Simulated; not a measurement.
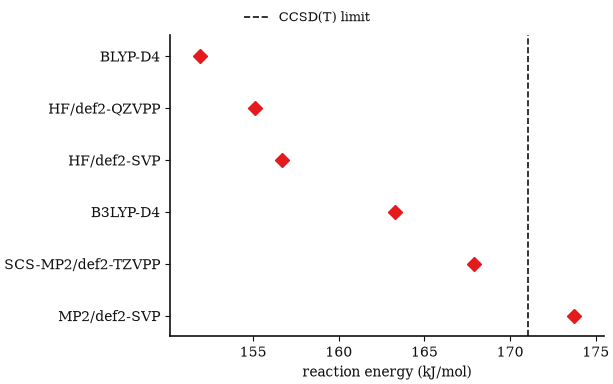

Electronic reaction energy of CH₆BClSi (B[SiH](C)Cl) → BH₃ (B) + CH₃ClSi (C[Si]Cl) [singlet] (SMILES in brackets) at several levels (functionals in def2-TZVPP unless a basis is named), isolated molecules at PBE0-D4 triple-zeta geometries, minima by their frequencies, no zero-point or thermal terms. The line is frozen-core CCSD(T) at the basis limit (MP2 extrapolated from triple and quadruple zeta, plus CCSD(T) less MP2 in a smaller set). The distance of HF/def2-SVP, SCS-MP2/def2-TZVPP and MP2/def2-SVP to the limit includes basis error. The limit lies 4.1 kJ/mol from CCSD(T)/def2-TZVPP, so the line itself is uncertain by a part of that.

What do zero-point energy and temperature add?

Answer. Zero-point change −11.1 kJ/mol; at 298.15 K and 1 bar the CCSD(T) limit plus thermal terms gives an enthalpy of reaction of 164.1 and a free energy of 121.3 kJ/mol (harmonic PBE0-D4 modes, ideal gas).

Give the values.

Answer.
```
             level  kJ/mol  less CCSD(T) limit
           BLYP-D4   151.9               −19.2
     HF/def2-QZVPP   155.1               −15.9
       HF/def2-SVP   156.7               −14.4
          B3LYP-D4   163.3                −7.8
SCS-MP2/def2-TZVPP   167.9                −3.2
      MP2/def2-SVP   173.7                 2.7
     CCSD(T) limit   171.0                 0.0
```
